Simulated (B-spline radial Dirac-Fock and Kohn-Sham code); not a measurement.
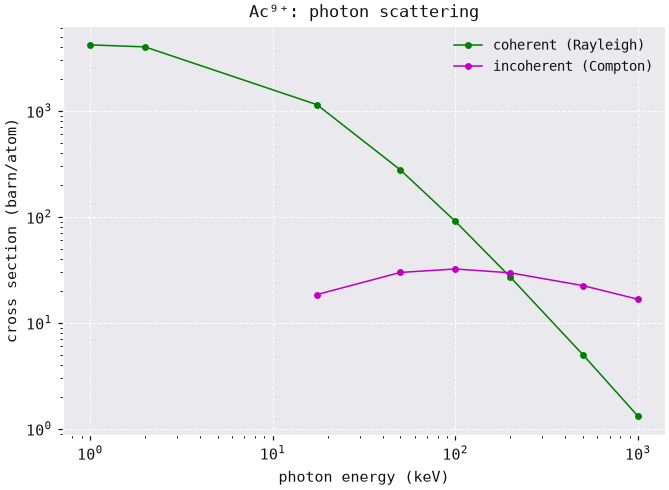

Fig. 1. Coherent and incoherent photon scattering cross sections against photon energy, computed at the marked points and joined by straight lines. It refers to the ion Ac⁹⁺, configuration [Xe] 4f14 5d10 6s2. Computed with a radial B-spline solver: Thomson × f² and Klein–Nishina × S on Dirac–Fock densities, without anomalous dispersion.

Coherent scattering falls from 4190 b at 1.00 keV to 1.32 b at 1.00 MeV. Incoherent scattering is largest at 100 keV among the points computed (32.2 b), and it overtakes the coherent part between 100 keV and 200 keV.
